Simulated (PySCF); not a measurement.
# C2H6OSi: core-level calculation

- system: C2H6OSi
- method: delta-SCF UKS HF, pcX-2 on the ionised atom, pcseg-1 elsewhere, spin-free X2C (PySCF 2.14.0)

The run did not end well. Figures and captions count atoms from 1; the log counts them from 0 in places.

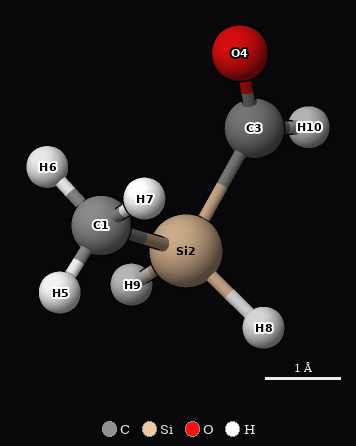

Fig. 1: The input geometry (ball-and-stick view, seen at a tilt; atoms are numbered from 1 in the order of the input). Bond lengths as drawn: C–H 1.10 to 1.13 Å, C–O 1.21 Å, C–Si 1.87 to 1.93 Å and H–Si 1.50 Å.

## Input
```
{"job": {"kind": "xps", "xc": "HF"}, "charge": 0, "multiplicity": 1}
C      1.208079    -0.381521    -0.036912
Si    -0.310986     0.701384     0.074518
C     -1.862201    -0.451675     0.053533
O     -1.746875    -1.651984    -0.003143
H      2.134011     0.212363    -0.026541
H      1.179817    -0.973477    -0.964000
H      1.230962    -1.084725     0.809029
H     -0.360888     1.506203     1.336628
H     -0.432529     1.654268    -1.074331
H     -2.890914     0.008924     0.096125
```

The first line tells a small driver script what to run in PySCF; the rest is the geometry in Å.

Launched with:
```bash
OMP_NUM_THREADS=1 python <driver script> task.json out
```

## What the program printed
```
ground state, core basis on atom 0 (C), 121 functions
  cycle   1  E = -443.47180161  |g| = 6.80e-01
  cycle   2  E = -443.53400006  |g| = 5.65e-01
  cycle   3  E = -443.59330415  |g| = 6.04e-02
  cycle   4  E = -443.59523864  |g| = 2.05e-02
  cycle   5  E = -443.59546193  |g| = 8.64e-03
  cycle   6  E = -443.59551816  |g| = 3.32e-03
  cycle   7  E = -443.59552474  |g| = 7.34e-04
  cycle   8  E = -443.59552509  |g| = 1.25e-04
  E(ground) = -443.59552509 Eh
hole in C 1s of atom 0
  cycle   1  E = -432.37141197  |g| = 1.49e+00
  cycle   2  E = -432.73818371  |g| = 7.48e-01
[... 250 cycles left out ...]
  cycle   5  E = -443.62537303  |g| = 1.92e-04
  E(ground) = -443.62537303 Eh
hole in O 1s of atom 3
  cycle   1  E = -423.04147230  |g| = 2.19e+00
  cycle   2  E = -423.54622562  |g| = 1.22e+00
  cycle   3  E = -423.86703277  |g| = 1.17e-01
  cycle   4  E = -423.87238233  |g| = 3.13e-02
  cycle   5  E = -423.87313146  |g| = 1.52e-02
  cycle   6  E = -423.87347335  |g| = 5.13e-03
  cycle   7  E = -423.87351950  |g| = 2.46e-03
  cycle   8  E = -423.87353144  |g| = 1.11e-03
  cycle   9  E = -423.87353403  |g| = 3.35e-04
  E(ion) = -423.87353403 Eh   <S^2> = 0.7754   hole on atom = 1.000   binding energy = 537.475 eV
```

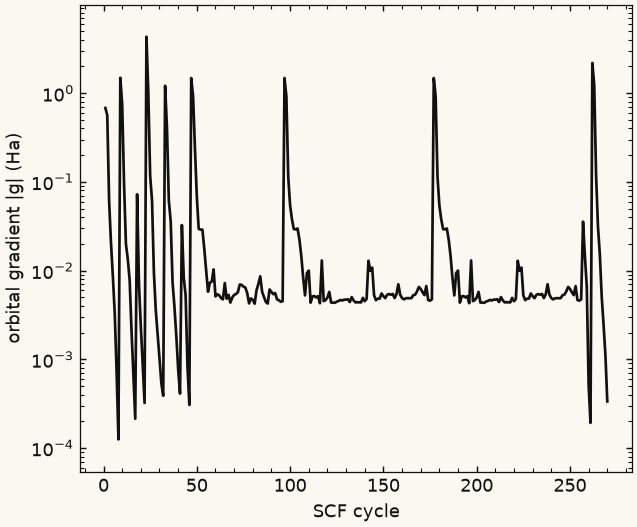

Fig. 2: Convergence of the self-consistent field: orbital gradient |g| against the SCF cycle. All cycles printed in the log are drawn one after another.

## Outcome

- outcome: not converged
- hardware: 1 CPU thread, shared host
- wall time: 32 s
- peak memory: 0.47 GiB

## Diagnosis

The run did not converge. At least one of its steps failed, so the values that rest on that step are not results. The core-hole state is spin-contaminated. Checks after the run noted: C1s on atom 2: valence filled by overlap, may be an excited ion; C1s on atom 2: not converged or hole moved.

Hardware: one thread of Arm Neoverse V1. The machine was shared with other jobs.
